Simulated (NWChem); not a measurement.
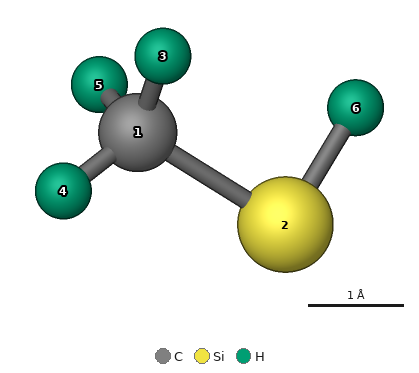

*The structure (ball-and-stick view, seen at a tilt; atoms are numbered from 1 in the order of the input).*

Run report: CH$_{4}$Si, single-point calculation (part 1 of 2)

CH$_{4}$Si, computed with revPBE/cc-pVDZ, RKS (NWChem 7.3.0).

The program's output:
```
Northwest Computational Chemistry Package (NWChem) 7.3.0
             --------------------------------------------------------

           Job information
           ---------------

    nwchem branch   = 7.3.0
    use scalapack   = T
    input           = struct.nw
    prefix          = struct.
    data base       = ./struct.db
    status          = startup
    nproc           =        1

           Memory information
           ------------------

    heap     =     72089596 doubles =      550.0 Mbytes
    stack    =     72089601 doubles =      550.0 Mbytes
    global   =    144179200 doubles =     1100.0 Mbytes (distinct from heap & stack)
    total    =    288358397 doubles =     2200.0 Mbytes
    verify   = yes
    hardfail = no

           Directory information
           ---------------------

  0 permanent = .
  0 scratch   = .

                                NWChem Input Module
                                -------------------

 Scaling coordinates for geometry "geometry" by  1.889725989
 (inverse scale =  0.529177249)

                             Geometry "geometry" -> ""
                             -------------------------

 Output coordinates in angstroms (scale by  1.889725989 to convert to a.u.)

  No.       Tag          Charge          X              Y              Z
 ---- ---------------- ---------- -------------- -------------- --------------
    1 C                    6.0000    -6.55005000    -0.26986000    -0.19470000
    2 Si                  14.0000    -4.73324000    -0.25080000     0.33443000
    3 H                    1.0000    -7.11035000     0.47950000     0.37902000
    4 H                    1.0000    -7.03220000    -1.24112000    -0.07775000
    5 H                    1.0000    -6.62981000     0.04444000    -1.24350000
    6 H                    1.0000    -4.53563000     1.23080000     0.00375000
    7 bqC                  0.0000    -0.84163000     0.62963000    -0.25274000
    8 bqSi                 0.0000     0.51587000     0.23143000     1.01596000
    9 bqS                  0.0000     1.31917000    -1.43807000    -0.03724000
   10 bqH                  0.0000    -1.19163000    -0.20877000    -0.85864000
   11 bqH                  0.0000    -0.42523000     1.38453000    -0.93384000
   12 bqH                  0.0000    -1.69533000     1.09893000     0.24356000
   13 bqH                  0.0000     2.31877000    -1.69767000     0.82296000

      Atomic Mass
      -----------

      C                 12.000000
      Si                27.976930
      H                  1.007825

 Effective nuclear repulsion energy (a.u.)      48.6036836892

            Nuclear Dipole moment (a.u.)
            ----------------------------
        X                 Y               Z
 ---------------- ---------------- ----------------
  -247.3153376253    -8.7243735605     4.8666869274

            XYZ format geometry
            -------------------
    13
 geometry
 C                    -6.55005000    -0.26986000    -0.19470000
 Si                   -4.73324000    -0.25080000     0.33443000
 H                    -7.11035000     0.47950000     0.37902000
 H                    -7.03220000    -1.24112000    -0.07775000
 H                    -6.62981000     0.04444000    -1.24350000
 H                    -4.53563000     1.23080000     0.00375000
 bqC                  -0.84163000     0.62963000    -0.25274000
 bqSi                  0.51587000     0.23143000     1.01596000
 bqS                   1.31917000    -1.43807000    -0.03724000
 bqH                  -1.19163000    -0.20877000    -0.85864000
 bqH                  -0.42523000     1.38453000    -0.93384000
 bqH                  -1.69533000     1.09893000     0.24356000
 bqH                   2.31877000    -1.69767000     0.82296000

 ==============================================================================
                                internuclear distances
 ------------------------------------------------------------------------------
       center one      |      center two      | atomic units |  angstroms
 ------------------------------------------------------------------------------
    2 Si               |   1 C                |     3.57610  |     1.89239
    3 H                |   1 C                |     2.07408  |     1.09756
    4 H                |   1 C                |     2.06101  |     1.09064
    5 H                |   1 C                |     2.07451  |     1.09778
    6 H                |   2 Si               |     2.89291  |     1.53086
    8 bqSi             |   7 bqC              |     3.59096  |     1.90026
    9 bqS              |   7 bqC              |     5.66630  |     2.99848
    9 bqS              |   8 bqSi             |     4.02727  |     2.13114
   10 bqH              |   7 bqC              |     2.06364  |     1.09203
   10 bqH              |   8 bqSi             |     4.86341  |     2.57361
   10 bqH              |   9 bqS              |     5.50621  |     2.91376
   11 bqH              |   7 bqC              |     2.07626  |     1.09871
   11 bqH              |   8 bqSi             |     4.63543  |     2.45296
   11 bqH              |   9 bqS              |     6.49524  |     3.43713
   11 bqH              |  10 bqH              |     3.34414  |     1.76964
   12 bqH              |   2 Si               |     6.28428  |     3.32550
   12 bqH              |   7 bqC              |     2.06608  |     1.09333
   12 bqH              |   8 bqSi             |     4.71999  |     2.49771
   12 bqH              |   9 bqS              |     7.46440  |     3.94999
   12 bqH              |  10 bqH              |     3.36914  |     1.78287
   12 bqH              |  11 bqH              |     3.31699  |     1.75528
   13 bqH              |   7 bqC              |     7.69041  |     4.06959
   13 bqH              |   8 bqSi             |     5.00300  |     2.64748
   13 bqH              |   9 bqS              |     2.53993  |     1.34407
   13 bqH              |  10 bqH              |     7.87531  |     4.16743
 ------------------------------------------------------------------------------
                         number of included internuclear distances:         25
 ==============================================================================

 ==============================================================================
                                 internuclear angles
 ------------------------------------------------------------------------------
        center 1       |       center 2       |       center 3       |  degrees
 ------------------------------------------------------------------------------
    2 Si               |   1 C                |   3 H                |   109.70
    2 Si               |   1 C                |   4 H                |   113.79
    2 Si               |   1 C                |   5 H                |   109.51
    3 H                |   1 C                |   4 H                |   109.04
    3 H                |   1 C                |   5 H                |   105.48
    4 H                |   1 C                |   5 H                |   108.98
    1 C                |   2 Si               |   6 H                |    94.20
    1 C                |   2 Si               |  12 bqH              |   150.87
    6 H                |   2 Si               |  12 bqH              |    58.89
    7 bqC              |   8 bqSi             |   9 bqS              |    95.94
    8 bqSi             |   7 bqC              |  10 bqH              |   116.01
    8 bqSi             |   7 bqC              |  11 bqH              |   106.69
    8 bqSi             |   7 bqC              |  12 bqH              |   110.16
    7 bqC              |   8 bqSi             |  13 bqH              |   126.19
    7 bqC              |  10 bqH              |   9 bqS              |    83.76
    9 bqS              |   7 bqC              |  11 bqH              |   104.20
    9 bqS              |   7 bqC              |  12 bqH              |   145.70
    7 bqC              |   9 bqS              |  13 bqH              |   135.65
   10 bqH              |   7 bqC              |  11 bqH              |   107.76
   10 bqH              |   7 bqC              |  12 bqH              |   109.34
   10 bqH              |   7 bqC              |  13 bqH              |    87.51
   11 bqH              |   7 bqC              |  12 bqH              |   106.40
   11 bqH              |   7 bqC              |  13 bqH              |   105.22
   12 bqH              |   7 bqC              |  13 bqH              |   137.04
    7 bqC              |   8 bqSi             |   9 bqS              |    95.94
    8 bqSi             |   7 bqC              |  10 bqH              |   116.01
    8 bqSi             |   7 bqC              |  11 bqH              |   106.69
    8 bqSi             |   7 bqC              |  12 bqH              |   110.16
    7 bqC              |   8 bqSi             |  13 bqH              |   126.19
    9 bqS              |   8 bqSi             |  10 bqH              |    75.88
    9 bqS              |   8 bqSi             |  11 bqH              |    96.89
    9 bqS              |   8 bqSi             |  12 bqH              |   116.93
    8 bqSi             |   9 bqS              |  13 bqH              |    96.62
    8 bqSi             |  11 bqH              |  10 bqH              |    73.09
    8 bqSi             |  12 bqH              |  10 bqH              |    71.72
   10 bqH              |   8 bqSi             |  13 bqH              |   105.91
    8 bqSi             |  11 bqH              |  12 bqH              |    70.61
   11 bqH              |   8 bqSi             |  13 bqH              |   123.08
   12 bqH              |   8 bqSi             |  13 bqH              |   146.45
    9 bqS              |   8 bqSi             |   7 bqC              |    95.94
    9 bqS              |  10 bqH              |   7 bqC              |    83.76
    9 bqS              |   7 bqC              |  11 bqH              |   104.20
    9 bqS              |   7 bqC              |  12 bqH              |   145.70
    7 bqC              |   9 bqS              |  13 bqH              |   135.65
    9 bqS              |   8 bqSi             |  10 bqH              |    75.88
    9 bqS              |   8 bqSi             |  11 bqH              |    96.89
    9 bqS              |   8 bqSi             |  12 bqH              |   116.93
    8 bqSi             |   9 bqS              |  13 bqH              |    96.62
    9 bqS              |  10 bqH              |  11 bqH              |    91.07
    9 bqS              |  10 bqH              |  12 bqH              |   112.25
   10 bqH              |   9 bqS              |  13 bqH              |   154.52
    9 bqS              |  11 bqH              |  12 bqH              |    93.36
   11 bqH              |   9 bqS              |  13 bqH              |   134.67
   12 bqH              |   9 bqS              |  13 bqH              |   130.25
   10 bqH              |   7 bqC              |   8 bqSi             |   116.01
    7 bqC              |  10 bqH              |   9 bqS              |    83.76
   10 bqH              |   7 bqC              |  11 bqH              |   107.76
   10 bqH              |   7 bqC              |  12 bqH              |   109.34
   10 bqH              |   7 bqC              |  13 bqH              |    87.51
   10 bqH              |   8 bqSi             |   9 bqS              |    75.88
   10 bqH              |  11 bqH              |   8 bqSi             |    73.09
   10 bqH              |  12 bqH              |   8 bqSi             |    71.72
   10 bqH              |   8 bqSi             |  13 bqH              |   105.91
    9 bqS              |  10 bqH              |  11 bqH              |    91.07
    9 bqS              |  10 bqH              |  12 bqH              |   112.25
   10 bqH              |   9 bqS              |  13 bqH              |   154.52
   10 bqH              |  11 bqH              |  12 bqH              |    60.77
   11 bqH              |  10 bqH              |  13 bqH              |    88.51
   12 bqH              |  10 bqH              |  13 bqH              |   104.51
   11 bqH              |   7 bqC              |   8 bqSi             |   106.69
   11 bqH              |   7 bqC              |   9 bqS              |   104.20
   11 bqH              |   7 bqC              |  10 bqH              |   107.76
   11 bqH              |   7 bqC              |  12 bqH              |   106.40
   11 bqH              |   8 bqSi             |   9 bqS              |    96.89
    8 bqSi             |  11 bqH              |  10 bqH              |    73.09
    8 bqSi             |  11 bqH              |  12 bqH              |    70.61
   11 bqH              |  10 bqH              |   9 bqS              |    91.07
    9 bqS              |  11 bqH              |  12 bqH              |    93.36
   10 bqH              |  11 bqH              |  12 bqH              |    60.77
    2 Si               |  12 bqH              |   7 bqC              |   123.47
    2 Si               |  12 bqH              |   8 bqSi             |   131.25
    2 Si               |  12 bqH              |   9 bqS              |   116.00
    2 Si               |  12 bqH              |  10 bqH              |    88.70
    2 Si               |  12 bqH              |  11 bqH              |   138.19
   12 bqH              |   7 bqC              |   8 bqSi             |   110.16
   12 bqH              |   7 bqC              |   9 bqS              |   145.70
   12 bqH              |   7 bqC              |  10 bqH              |   109.34
   12 bqH              |   7 bqC              |  11 bqH              |   106.40
   12 bqH              |   8 bqSi             |   9 bqS              |   116.93
    8 bqSi             |  12 bqH              |  10 bqH              |    71.72
```

Run time: the NWChem run behind this (6 atoms in its input) took 38 s of wall time on one thread of AMD EPYC 9R45 (Zen 5). Launch command: `nwchem struct.nw > struct.out`. The host was shared with other jobs.
